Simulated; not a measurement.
**How basis sets differ on NaLi (lithium sodium)**

The species is NaLi (2 atoms), meant as a singlet with charge 0. As SMILES, `[Li][Na]`. The bond length is the measured one.

```xyz
2

Li    0.0000    0.0000    0.0000
Na    0.0000    0.0000    2.8100
```

Quantity: the energy change with the Li1–Na2 bond stretched from 2.810 to 7.025 Å, in eV. The values are calculated.

```tsv
level	kind	program	value (eV)	CPU time (all runs)
MP2/ANO-RCC-MB (sfX2C) (restricted)	perturbation theory	unnamed code	1.09	1.2 s
MP2/STO-3G (restricted)	perturbation theory	unnamed code	3.61	0.14 s
MP2/ANO-RCC-VDZ (sfX2C) (restricted)	perturbation theory	unnamed code	1.19	2.2 s
MP2/ANO-RCC-VDZP (sfX2C) (restricted)	perturbation theory	unnamed code	1.34	2.3 s
MP2/ANO-RCC-VTZP (sfX2C) (restricted)	perturbation theory	unnamed code	1.39	3.6 s
MP2/ANO-RCC-VQZP (sfX2C) (restricted)	perturbation theory	unnamed code	1.39	13 s
```

The first shape isn't each level's own minimum. The values span 1.09 to 3.61 eV. Minimal STO sets describe s-block atoms so badly that they can place the ion below the atom. Without the sets that lack polarisation functions the rows with a basis span only 1.34 to 1.39 eV. CPU times are rough (shared hosts): they show what a rung costs within a factor of a few.

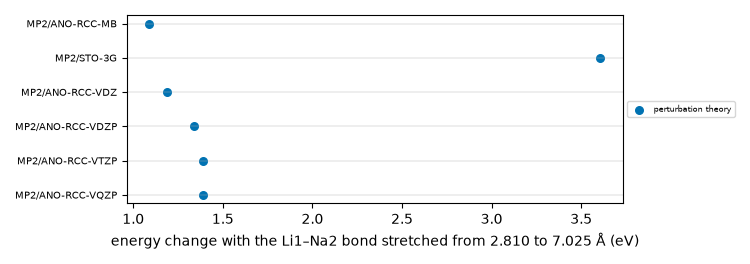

The values of the table, level by level.

Hardware for the timed runs behind this: one thread of Arm Neoverse V1. The machines were shared, and the program was a development build.
